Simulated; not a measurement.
# IrO: magnetic states, part 2 of 3

Aim, for IrO: relax the cell, then find which magnetic order is lowest.

DFT PBE, scalar-relativistic, plane waves, PAW for the base; runs at other levels say so in their headings and inputs. Steps at another level of theory say so in their titles or inputs.

**4. Full relaxation**

input.yaml

```yaml
crystal:
  lattice:
    - [0.0, 2.3847436053, 2.3847436053]
    - [2.3847436053, 0.0, 2.3847436053]
    - [2.3847436053, 2.3847436053, 0.0]
  atoms:
    - { symbol: Ir, position: [0.0, 0.0, 0.0] }
    - { symbol: O, position: [0.25, 0.25, 0.25] }
basis:
  ecutwfc: 420
kpoints:
  mp_grid: { grid: [16, 16, 16] }
hamiltonian:
  xc: pbe
scf:
  occupations: { method: gaussian, width: 0.1 }
output:
  forces: true
  stress: true
  eigenvalues: true
  write_density: true
  write_potential: true
  elf: true
  volumetric_format: npy
relax:
  adjacent_minimum: "off"
  f_tol: 0.01
  max_steps: 80
  cell: { stress_tol: 0.05 }
```

Started as:

```
> dft run input.yaml --threads 1 --pin off --max-ram 2560MiB --backend cpu --events-out ev --progress --plain --runs-dir out
```

What it wrote, cut to the lines that bear on the results:

```text
Warning: RAYON_NUM_THREADS=1 ignored (pool sized by the plan → 1); use --threads N
[...]
Pseudopotentials: kind: paw
Pseudopotential: Ir, paw, valence charge 17, recommended cutoff 420 eV (normal), Ir.paw
Pseudopotential: O, paw, valence charge 6, recommended cutoff 420 eV (normal), O.paw
Functional definition: PBE
[...]
Crystal: 2 atoms, lattice volume = 27.124 Å³
[...]
--- Relaxed structure (1 steps of the walk, 1 accepted, 1 SCFs on fresh bases) ---
  F+E_penalty+E_count = -12498.87549052 eV   max|allowed force component| = 3.701e-16 eV/Å   (the final SCF, on the basis selected at the relaxed cell)
  cell:  # Å, volume = 27.1241 Å³
    - [0.0, 2.3847436053, 2.3847436053]
    - [2.3847436053, 0.0, 2.3847436053]
    - [2.3847436053, 2.3847436053, 0.0]
  atoms:
    - { symbol: Ir, position: [0.0, 0.0, 0.0] }
    - { symbol: O, position: [0.25, 0.25, 0.25] }
```

Wall time 16 s (1 thread of AMD EPYC 7R43 (Zen 3), shared host); peak memory 0.43 GiB.

The steps of the relaxation:

```
step  E - E(step 1) (eV/cell)  largest force component (eV/Å)  pressure (GPa)  volume (Å³)
   1                   0.0000                          0.0000            0.03        27.12
   2                   0.0000                          0.0000            0.03        27.12
```

Step 1 is the start. Step 2 repeats the geometry before it on a plane-wave basis chosen anew for that cell, so its energy need not be comparable with the rows above.

Lengths and angles in the start's conventional setting:

|  | before | after | change |
| --- | --- | --- | --- |
| a (Å) | 4.769 | 4.769 | 0.0 % |
| b (Å) | 4.769 | 4.769 | 0.0 % |
| c (Å) | 4.769 | 4.769 | 0.0 % |
| volume (Å³/atom) | 13.56 | 13.56 | 0.0 % |
| shortest distance (Å) | 2.065 | 2.065 | 0.0 % |
| space group (0.01 Å) | F-43m | F-43m | same |

Forces and stress were held to the start's 24 operations: a distortion of lower symmetry was not tested.

The maps below are laid out on this run's own conventional cell (a, b, c = 4.769, 4.769, 4.769 Å).

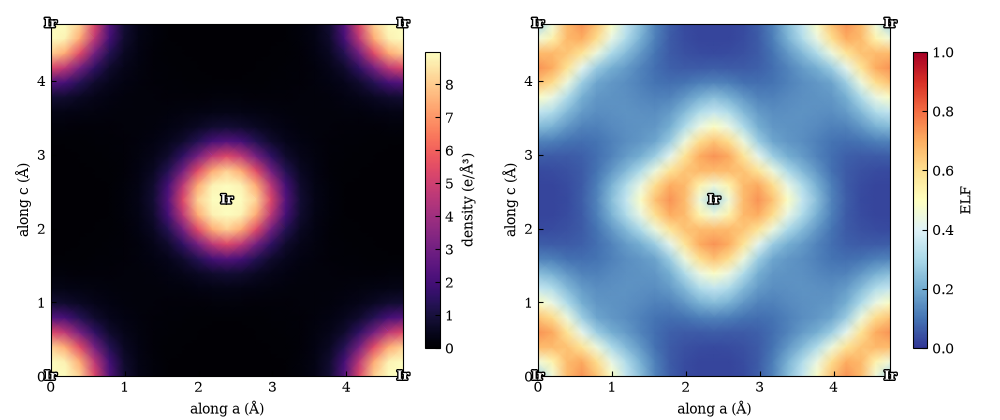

Density (left) and ELF (right) in a lattice plane of the grid's cell (edges 4.77 and 4.77 Å, at 0.000 of the third edge), which holds Ir. Only atoms in the plane are labelled. Both are smooth fields of the valence electrons: close to the nuclei they are not physical.

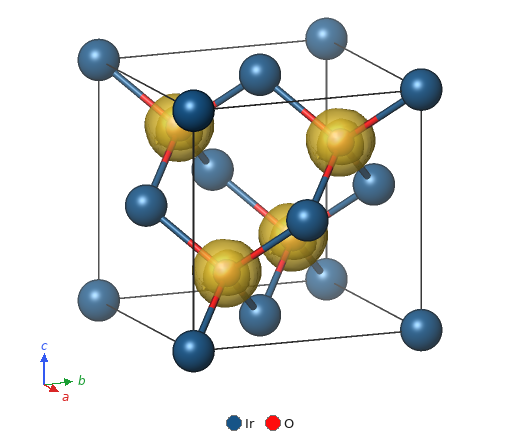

Surface of ELF = 0.77, drawn in one cell.

Outside the cores ELF peaks at 0.83 in the shell around O, 0.6 Å from O.

**5. Magnetic start: large parallel starting moments**

input.yaml

```yaml
crystal:
  lattice:
    - [0.0, 2.3847436053, 2.3847436053]
    - [2.3847436053, 0.0, 2.3847436053]
    - [2.3847436053, 2.3847436053, 0.0]
  atoms:
    - { symbol: Ir, position: [0.0, 0.0, 0.0], spin: 2.5 }
    - { symbol: O, position: [0.25, 0.25, 0.25] }
basis:
  ecutwfc: 420
kpoints:
  mp_grid: { grid: [16, 16, 16] }
hamiltonian:
  xc: pbe
scf:
  occupations: { method: gaussian, width: 0.1 }
  lower_state_search: "off"
output:
  forces: true
  stress: true
  eigenvalues: true
  populations: true
  write_density: true
  write_potential: true
  elf: true
  volumetric_format: npy
magnetization:
  spin_polarized: true
```

Started as:

```
> dft run input.yaml --threads 1 --pin off --max-ram 2560MiB --backend cpu --events-out ev --progress --plain --runs-dir out
```

What it wrote, cut to the lines that bear on the results:

```text
Warning: RAYON_NUM_THREADS=1 ignored (pool sized by the plan → 1); use --threads N
[...]
[... 4 set-up lines as earlier in the session ...]
[...]
Crystal: 2 atoms, lattice volume = 27.124 Å³
Basis set: ecut = 420 eV, 531 PW (Γ), exchange–correlation on 48×48×48 points (8 copies of the dense FFT grid, shifted against one another)
[...]
WARN: the starting moments were not kept: the SCF closed with an absolute magnetisation of 2.0e-7 μB, where they sum to 2.5 μB in size (1 site). That is at most 0.1 of that sum. Measured as dr2_m measures the in/out step, that magnetisation stands 1.7e-14 eV from none, at or under the [...]
--- Stress (GPa, compression-positive) ---
        0.031121       0.000000       0.000000
        0.000000       0.031121      -0.000000
        0.000000      -0.000000       0.031121
  P = ⅓ Tr σ = 0.0311 GPa (0.311 kbar)
--- Band table (eV; the first three rows and the last of 290) ---
  k-point 0 ↑: bands = ["-77.2927", "-34.1846", "-34.1846", "-34.1846", "-6.1497", "7.2293", "7.2293", "7.2293", "12.8267", "13.0822", "13.0822", "16.9472", "16.9472", "16.9472", "28.3295", "28.3295", "28.3295"]
[...]
--- Löwdin populations: 2 sites ---
  site symbol       q [e]    m [muB]
     0     Ir     16.1847    -0.0000
     1      O      6.6310    -0.0000
  spilling = 0.008014 (of n_electrons = 23.000000)
```

Run time: 37 s. Hardware: 1 thread of AMD EPYC 7R43 (Zen 3), shared host; peak memory 0.47 GiB.

Per atom:

```tsv
atom	Löwdin electrons
Ir1	16.18
O2	6.63
```

The Löwdin counts miss 0.18 of the 23 electrons, which the atomic orbitals do not span, so they are no charges.

The maps below are laid out on this run's own conventional cell (a, b, c = 4.769, 4.769, 4.769 Å).

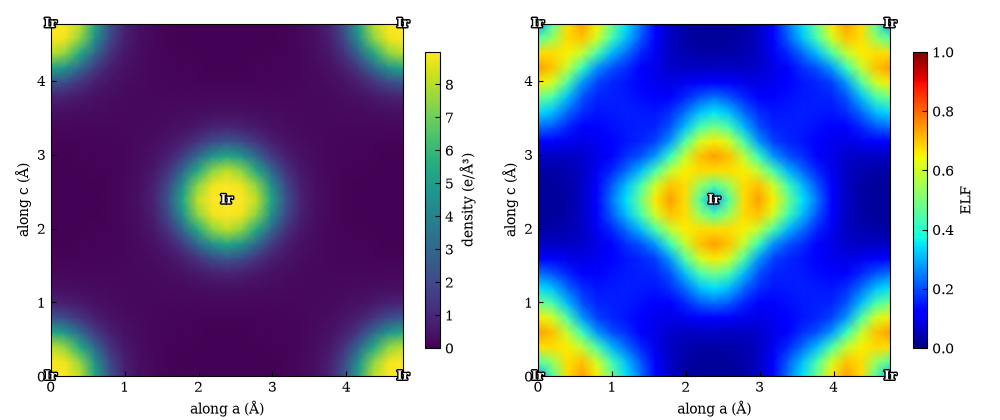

Density (left) and ELF (right) in a lattice plane of the grid's cell (edges 4.77 and 4.77 Å, at 0.000 of the third edge), which holds Ir. Only atoms in the plane are labelled. Both are smooth fields of the valence electrons: close to the nuclei they are not physical.

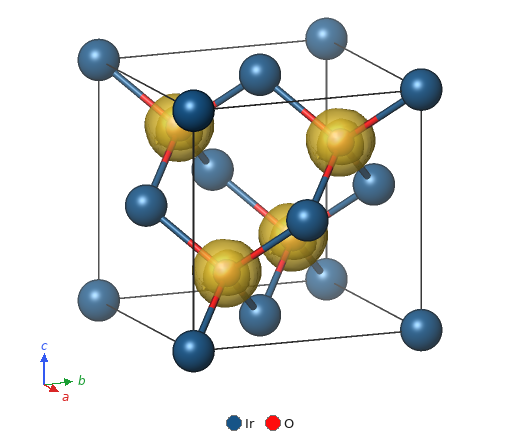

Surface of ELF = 0.77, drawn in one cell.

Outside the cores ELF peaks at 0.83 in the shell around O, 0.6 Å from O.

This run gives -6249.4352 eV/atom at zero smearing, pressure 0.03 GPa and no gap on the mesh. The moments have vanished. The log warns that the starting moments were lost.

**6. Magnetic start: antiferromagnetic, doubled cell, propagation vector (0, 0, 1/2)**

input.yaml

```yaml
crystal:
  lattice:
    - [0.0, 2.3847436053, 2.3847436053]
    - [2.3847436053, 0.0, 2.3847436053]
    - [4.7694872106, 4.7694872106, 0.0]
  atoms:
    - { symbol: Ir, position: [0.0, 0.0, 0.0], spin: 1.0 }
    - { symbol: O, position: [0.25, 0.25, 0.125] }
    - { symbol: Ir, position: [0.0, 0.0, 0.5], spin: -1.0 }
    - { symbol: O, position: [0.25, 0.25, 0.625] }
basis:
  ecutwfc: 420
kpoints:
  mp_grid: { grid: [16, 16, 8] }
hamiltonian:
  xc: pbe
scf:
  occupations: { method: gaussian, width: 0.1 }
  lower_state_search: "off"
output:
  forces: true
  stress: true
  eigenvalues: true
  populations: true
magnetization:
  spin_polarized: true
```

Started as:

```
> dft run input.yaml --threads 1 --pin off --max-ram 2560MiB --backend cpu --events-out ev --progress --plain --runs-dir out
```

What it wrote, cut to the lines that bear on the results:

```text
Warning: RAYON_NUM_THREADS=1 ignored (pool sized by the plan → 1); use --threads N
[...]
[... 4 set-up lines as earlier in the session ...]
[...]
Crystal: 4 atoms, lattice volume = 54.248 Å³
Basis set: ecut = 420 eV, 1075 PW (Γ), exchange–correlation on 48×48×96 points (8 copies of the dense FFT grid, shifted against one another)
[...]
WARN: the starting moments were not kept: the SCF closed with an absolute magnetisation of 7.4e-6 μB, where they sum to 2 μB in size (2 sites). That is at most 0.1 of that sum. Measured as dr2_m measures the in/out step, that magnetisation stands 1.7e-11 eV from none, at or under the [...]
  atom   2  O     -0.00000097    -0.00000097     0.00000097
  atom   3  Ir     0.00000116     0.00000116    -0.00000116
  atom   4  O     -0.00000097    -0.00000097     0.00000097
[...]
--- Stress (GPa, compression-positive) ---
        0.031120       0.000005      -0.000005
        0.000005       0.031120      -0.000005
       -0.000005      -0.000005       0.031120
  P = ⅓ Tr σ = 0.0311 GPa (0.311 kbar)
--- Band table (eV; the first three rows and the last of 426) ---
[...]
--- Löwdin populations: 4 sites ---
  site symbol       q [e]    m [muB]
     0     Ir     16.1847    -0.0000
     1      O      6.6310     0.0000
     2     Ir     16.1847     0.0000
     3      O      6.6310    -0.0000
  spilling = 0.008014 (of n_electrons = 46.000000)
```

Wall time 88 s (1 thread of AMD EPYC 7R43 (Zen 3), shared host); peak memory 0.71 GiB.

Read-out: -6249.4352 eV/atom at zero smearing, pressure 0.03 GPa and no gap on the mesh. The moments have vanished. The log warns that the starting moments were lost.

**7. Which state is lowest**

All runs keep the base geometry. A propagation vector, in units of the reciprocal vectors, doubles the cell. Energies are extrapolated to zero smearing. The moments by site are integrated in spheres around the atoms, sized by the neighbour distance.

```tsv
start	ends	energy above the lowest (meV/atom)	site moments (μB)	gap on the mesh (eV)	pressure (GPa)	CPU time
no spin	non-magnetic (imposed)	0.00	none	metal	0.0	16 s
large parallel starting moments	non-magnetic	0.00	none over 0.05	metal	0.0	37 s
antiferromagnetic, doubled cell, propagation vector (0, 0, 1/2)	non-magnetic	0.00	none over 0.05	metal	0.0	88 s
```

**8. Magnetic start with U = 4 eV: no spin polarisation**

input.yaml

```yaml
crystal:
  lattice:
    - [0.0, 2.3847436053, 2.3847436053]
    - [2.3847436053, 0.0, 2.3847436053]
    - [2.3847436053, 2.3847436053, 0.0]
  atoms:
    - { symbol: Ir, position: [0.0, 0.0, 0.0] }
    - { symbol: O, position: [0.25, 0.25, 0.25] }
basis:
  ecutwfc: 420
kpoints:
  mp_grid: { grid: [16, 16, 16] }
hamiltonian:
  xc: pbe
  hubbard: { sites: [{ species: Ir, l: d, u_eff: 4.0 }] }
scf:
  occupations: { method: gaussian, width: 0.05 }
output:
  forces: true
  stress: true
  eigenvalues: true
```

Started as:

```
> dft run input.yaml --threads 1 --pin off --max-ram 2560MiB --backend cpu --events-out ev --progress --plain --runs-dir out
```

What it wrote, cut to the lines that bear on the results:

```text
Warning: RAYON_NUM_THREADS=1 ignored (pool sized by the plan → 1); use --threads N
Ir: projections on atomic orbitals take those of the free atom [Kr 4d10 4f14] 5s2 5p6 5d7 6s2, of charge +0.00 (hamiltonian.pseudopotentials.projection_atoms); the dataset's partial waves leave at most 8.4e-5 of an orbital's norm unspanned inside its sphere
[...]
--- Stress (GPa, compression-positive) ---
        1.125931       0.000000       0.000000
       -0.000000       1.125931      -0.000000
        0.000000      -0.000000       1.125931
  P = ⅓ Tr σ = 1.1259 GPa (11.259 kbar)
--- Band table (eV; the first three rows and the last of 145) ---
  k-point 0: bands = ["-76.9833", "-33.9018", "-33.9018", "-33.9018", "-6.2634", "6.9794", "6.9794", "6.9794", "11.4591", "11.4591", "12.8289", "16.6788", "16.6788", "16.6788", "28.3598", "28.3598"]
[...]
Occupation matrices written to <dir>
```

Wall time 13 s (1 thread of AMD EPYC 7R43 (Zen 3), shared host); peak memory 0.42 GiB.

This run gives -6247.8375 eV/atom at zero smearing, pressure 1.13 GPa and no gap on the mesh. The log warns that the count of filled bands differs between k-points.

**9. Start: large parallel starting moments, with U = 4 eV**

input.yaml, as its differences from that of step 8:

```diff
@@ -6,3 +6,3 @@
   atoms:
-    - { symbol: Ir, position: [0.0, 0.0, 0.0] }
+    - { symbol: Ir, position: [0.0, 0.0, 0.0], spin: 2.5 }
     - { symbol: O, position: [0.25, 0.25, 0.25] }
@@ -21 +21,4 @@
   eigenvalues: true
+  populations: true
+magnetization:
+  spin_polarized: true
```

Started as:

```
> dft run input.yaml --threads 1 --pin off --max-ram 2560MiB --backend cpu --events-out ev --progress --plain --runs-dir out
```

What it wrote:

```text
Warning: RAYON_NUM_THREADS=1 ignored (pool sized by the plan → 1); use --threads N
Ir: projections on atomic orbitals take those of the free atom [Kr 4d10 4f14] 5s2 5p6 5d7 6s2, of charge +0.00 (hamiltonian.pseudopotentials.projection_atoms); the dataset's partial waves leave at most 8.4e-5 of an orbital's norm unspanned inside its sphere
O: projections on atomic orbitals take those of the free atom [He] 2s2 2p4, of charge +0.00 (hamiltonian.pseudopotentials.projection_atoms); the dataset's partial waves leave at most 1.9e-8 of an orbital's norm unspanned inside its sphere
[... 9 set-up lines as earlier in the session ...]
Crystal: 2 atoms, lattice volume = 27.124 Å³
Basis set: ecut = 420 eV, 531 PW (Γ), exchange–correlation on 48×48×48 points (8 copies of the dense FFT grid, shifted against one another)
Bands: 17, of which v1, the nominal top of the filled ones, is band 12 counted from 1 (11 counted from 0)
[... 1 set-up line as earlier in the session ...]
Space group: F-43m (ITA 216), of the structure as read, at distance tolerance 3.0e-5 Å
Magnetic group: BNS 216.74 (UNI 1576), of the structure as read, at distance tolerance 3.0e-5 Å
k-points: 145 of 4096 (time reversal used)
[... 5 set-up lines as earlier in the session ...]
Initial density: superposition of atomic densities (chi_scale 0.1, normalization cell, long waves kept (reshape's long-wave potential 0.00 eV rms))
Starting moments: Σ|m| = 2.5 μB on 1 of 2 sites
[... 2 set-up lines as earlier in the session ...]
SCF iter   1: F=—  HF=-12495.534458 eV  |F-HF|=—  |Δ(HF+E_count)|=         —  Δρ=1.13e-1 (↑4.92e-2 ↓1.13e-1)  dr2=4.23e0  dr2_m=9.28e-1  M=1.613 μB ∫|m|=1.613 μB  β_m=0.30  ethr=3.10e-3  ⟨swp⟩=5.2  Hψ=21841  notcnv=0
preconditioner: auto → Kerker (q_TF=auto, 2.654 Å⁻¹)  [metal: Δε(μ)=0.013 eV  Ē_g=13.766 eV  σ=0.050 eV  W_gap=0.14  n_scr=14 (ndim 8)  ℏωp=27.6 eV  f_vac=0.000  D(μ)=1.35/eV (n_scr^D=14)]
spin=Collinear: Kerker preconditioning applied to the charge; magnetization (m = ρ↑ − ρ↓) channel mixes plain (no charge-response kernel on spin).
SCF iter   2: F=—  HF=-12495.356600 eV  |F-HF|=—  |Δ(HF+E_count)|=   1.78e-1  Δρ=6.61e-2 (↑3.15e-2 ↓6.61e-2)  dr2=6.87e-1  dr2_m=4.61e-1  M=1.637 μB ∫|m|=1.637 μB  β_m=0.30  ethr=3.10e-3  ⟨swp⟩=2.4  Hψ=9503  notcnv=0  defer=367
SCF iter   3: F=—  HF=-12495.555906 eV  |F-HF|=—  |Δ(HF+E_count)|=   1.99e-1  Δρ=4.11e-2 (↑2.91e-2 ↓4.11e-2)  dr2=1.26e-1  dr2_m=2.48e-1  M=1.624 μB ∫|m|=1.624 μB  β_m=0.30  ethr=2.99e-3  ⟨swp⟩=2.4  Hψ=6606  notcnv=0  defer=367
SCF iter   4: F=—  HF=-12495.732347 eV  |F-HF|=—  |Δ(HF+E_count)|=   1.76e-1  Δρ=2.50e-2 (↑2.50e-2 ↓2.35e-2)  dr2=8.87e-3  dr2_m=1.42e-1  M=1.561 μB ∫|m|=1.562 μB  β_m=0.30  ethr=5.47e-4  ⟨swp⟩=2.8  Hψ=9765  notcnv=0  defer=362
SCF iter   5: F=—  HF=-12495.838243 eV  |F-HF|=—  |Δ(HF+E_count)|=   1.06e-1  Δρ=1.82e-2 (↑1.82e-2 ↓1.75e-2)  dr2=5.56e-3  dr2_m=7.69e-2  M=1.544 μB ∫|m|=1.545 μB  β_m=0.30  ethr=3.85e-5  ⟨swp⟩=2.0  Hψ=6765  notcnv=0  defer=356
SCF iter   6: F=—  HF=-12495.897823 eV  |F-HF|=—  |Δ(HF+E_count)|=   5.96e-2  Δρ=1.32e-2 (↑1.26e-2 ↓1.32e-2)  dr2=1.67e-3  dr2_m=4.07e-2  M=1.534 μB ∫|m|=1.536 μB  β_m=0.30  ethr=2.42e-5  ⟨swp⟩=2.0  Hψ=9462  notcnv=0  defer=355
SCF iter   7: F=—  HF=-12495.929151 eV  |F-HF|=—  |Δ(HF+E_count)|=   3.13e-2  Δρ=9.38e-3 (↑9.34e-3 ↓9.38e-3)  dr2=3.93e-4  dr2_m=2.17e-2  M=1.531 μB ∫|m|=1.532 μB  β_m=0.30  ethr=7.24e-6  ⟨swp⟩=2.7  Hψ=8330  notcnv=0  defer=355
Mixer restart at iter 7: flushing history
spin-set hold released at iteration 7 (site moments contracting): the magnetisation degrees of freedom join the quasi-Newton model from the next iteration; the mixer history was flushed
SCF iter   8: F=—  HF=-12495.946361 eV  |F-HF|=—  |Δ(HF+E_count)|=   1.72e-2  Δρ=6.90e-3 (↑6.74e-3 ↓6.90e-3)  dr2=3.56e-4  dr2_m=1.15e-2  M=1.529 μB ∫|m|=1.531 μB  β_m=0.65  ethr=1.71e-6  ⟨swp⟩=2.0  Hψ=7624  notcnv=0  defer=355
SCF iter   9: F=—  HF=-12495.966442 eV  |F-HF|=—  |Δ(HF+E_count)|=   2.01e-2  Δρ=6.46e-4 (↑4.50e-4 ↓6.46e-4)  dr2=4.91e-5  dr2_m=4.21e-5  M=1.528 μB ∫|m|=1.532 μB  β_m=0.81  ethr=1.55e-6  ⟨swp⟩=2.0  Hψ=8938  notcnv=0  defer=355
SCF iter  10: F=—  HF=-12495.966549 eV  |F-HF|=—  |Δ(HF+E_count)|=   1.07e-4  Δρ=4.21e-4 (↑2.08e-4 ↓4.21e-4)  dr2=5.05e-5  dr2_m=1.44e-5  M=1.533 μB ∫|m|=1.536 μB  β_m=0.90  ethr=2.14e-7  ⟨swp⟩=2.2  Hψ=8017  notcnv=0  defer=353
SCF iter  11: F=—  HF=-12495.966586 eV  |F-HF|=—  |Δ(HF+E_count)|=   3.73e-5  Δρ=1.87e-4 (↑1.87e-4 ↓1.31e-4)  dr2=1.24e-5  dr2_m=2.73e-6  M=1.536 μB ∫|m|=1.539 μB  β_m=0.95  ethr=2.14e-7  ⟨swp⟩=2.0  Hψ=6696  notcnv=0  defer=353
SCF iter  12: F=—  HF=-12495.966595 eV  |F-HF|=—  |Δ(HF+E_count)|=   8.46e-6  Δρ=5.36e-5 (↑4.10e-5 ↓5.36e-5)  dr2=4.39e-7  dr2_m=4.26e-7  M=1.538 μB ∫|m|=1.541 μB  β_m=0.98  ethr=5.39e-8  ⟨swp⟩=2.2  Hψ=6743  notcnv=0  defer=353
iter 13 did not close the SCF: its close was put off for a magnetic moment that had not settled (scf_convergence_deferred on its scf_iter line)
SCF iter  13: F=-12495.966597 eV  HF=-12495.966597 eV  |F-HF|=2.56e-8  |Δ(HF+E_count)|=   1.89e-6  Δρ=1.61e-5 (↑1.61e-5 ↓1.45e-5)  dr2=9.48e-8  dr2_m=4.20e-8  M=1.539 μB ∫|m|=1.542 μB  β_m=0.99  ethr=4.35e-10  ⟨swp⟩=5.6  Hψ=20844  notcnv=0
SCF iter  14: F=-12495.966597 eV  HF=-12495.966597 eV  |F-HF|=4.29e-10  |Δ(HF+E_count)|=   1.10e-7  Δρ=2.75e-6 (↑2.29e-6 ↓2.75e-6)  dr2=5.55e-9  dr2_m=6.19e-10  M=1.540 μB ∫|m|=1.543 μB  ethr=4.12e-10  ⟨swp⟩=2.1  Hψ=16592  notcnv=0
SCF 1 converged in 14 iterations: F = -12495.966597 eV  dr2 = 5.55e-9
SCF converged after 14 iterations
Magnetization: 1.5397 μB (12.2699 up, 10.7301 down)
Absolute magnetization: 1.5428 μB (∫|ρ↑−ρ↓|, with the PAW one-centre terms)
Spin contamination: 0.0424 ħ² per cell (⟨S²⟩ above its minimum at these occupations)
Per-site moments (μB) at R_I (Å): [(1.0089351352743794, 0.8519150242771949), (0.0907480073764043, 0.8519150242771949)]
Free energy (F): -12495.966597 eV
Harris-Foulkes:  -12495.966597 eV  (|F-HF|=4.29e-10)
Internal energy: -12495.964128 eV  (E = F + TS)
E sigma→0 (E₀):  -12495.965362 eV
Entropy (-TS):   -0.002469 eV (-1.234 meV/atom)
Fermi energy:    14.738021 eV
--- Per-component energies (eV) ---
  E_band       = -236.436303
  E_kinetic    = 799.358827
  E_local      = -1917.412181  (includes V_loc(G=0)·N_el)
  E_nonlocal   = 123.422940
  E_hartree    = 713.804255
  E_xc         = -338.988500
  E_vxc        = -390.466526  (∫ρ·V_xc dr)
  E_hubbard    = 2.449810  (on-site DFT+U / exact-exchange correction)
  E_vhub       = -10.354798  (the Hubbard potential's part of the band-sum identity)
  E_paw        = -9382.281409  (= ΣΔE_a)
  E_vpaw       = -268.594493  (= ΣTr[D̂ρ^β])
  E_aug_tail   = 0.002416  (compensation charges beyond the density's cutoff)
  E_ewald      = -2496.320285
  E_smearing   = -0.002469  (= −TS)
  E_closure    = 0.000000  (closes the sum)
  Σ components = -12495.966597   (vs F -12495.966597, Δ=0.00e0)
--- Forces (eV/Å), atoms counted from 1 ---
  atom   1  Ir    -0.00000000     0.00000000     0.00000000
  atom   2  O      0.00000000    -0.00000000     0.00000000
  max |Σ_I F_I| component: 1.11e-16 eV/Å
--- Stress (GPa, compression-positive) ---
        9.174160      -0.000000       0.000000
       -0.000000       9.174160      -0.000000
        0.000000      -0.000000       9.174160
  P = ⅓ Tr σ = 9.1742 GPa (91.742 kbar)
--- Band table (eV; the first three rows and the last of 290) ---
  k-point 0 ↑: bands = ["-77.3450", "-34.3553", "-34.3553", "-34.3553", "-6.0785", "6.4880", "6.4880", "6.4880", "11.1268", "11.1268", "12.6843", "15.9432", "15.9432", "15.9432", "28.2851", "28.2851", "28.2851"]
  k-point 1 ↑: bands = ["-77.3449", "-34.3586", "-34.3558", "-34.3558", "-6.0618", "6.4618", "6.5145", "6.5145", "11.1090", "11.1090", "12.8498", "15.8422", "15.9318", "15.9318", "27.6579", "28.3427", "28.3427"]
  k-point 2 ↑: bands = ["-77.3447", "-34.3681", "-34.3573", "-34.3573", "-6.0149", "6.4103", "6.5884", "6.5884", "11.0694", "11.0694", "13.2919", "15.5711", "15.8863", "15.8863", "26.3433", "28.5017", "28.5017"]
  k-point 144 ↓: bands = ["-76.6007", "-33.4971", "-33.4789", "-33.4616", "-5.2050", "7.1016", "7.8136", "9.0277", "12.4149", "12.6563", "12.8640", "15.9345", "16.6136", "22.5977", "23.6205", "24.9585", "25.1179"]
Occupation matrices written to <dir>
--- Löwdin populations: 2 sites ---
  site symbol       q [e]    m [muB]
     0     Ir     16.1602     1.3811
     1      O      6.6638     0.1492
  spilling = 0.007650 (of n_electrons = 23.000000)
```

Run time: 25 s. Hardware: 1 thread of AMD EPYC 7R43 (Zen 3), shared host; peak memory 0.48 GiB.

Read-out: -6247.9827 eV/atom at zero smearing, pressure 9.17 GPa and no gap on the mesh. Site moments in spheres: Ir +1.01, O +0.09 μB; cell moment 1.54 μB. The log warns that the count of filled bands differs between k-points.

**10. The magnetic starts in order of energy with U = 4 eV**

All runs keep the base geometry. Energies are extrapolated to zero smearing. Site moments are spin moments in atom-centred spheres that scale with the neighbour distance.

```tsv
start	ends	energy above the lowest (meV/atom)	site moments (μB)	gap on the mesh (eV)	pressure (GPa)	CPU time
large parallel starting moments	ferromagnetic	0.00	Ir +1.01, O +0.09	metal	9.2	25 s
no spin	non-magnetic (imposed)	145	none	metal	1.1	13 s
```

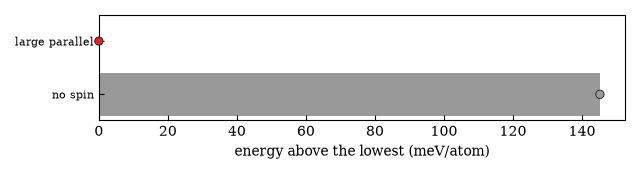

Energy of the state reached from each start; grey ends non-magnetic, red ferromagnetic, blue antiferromagnetic, green ferrimagnetic.

[end of part 2 of 3]
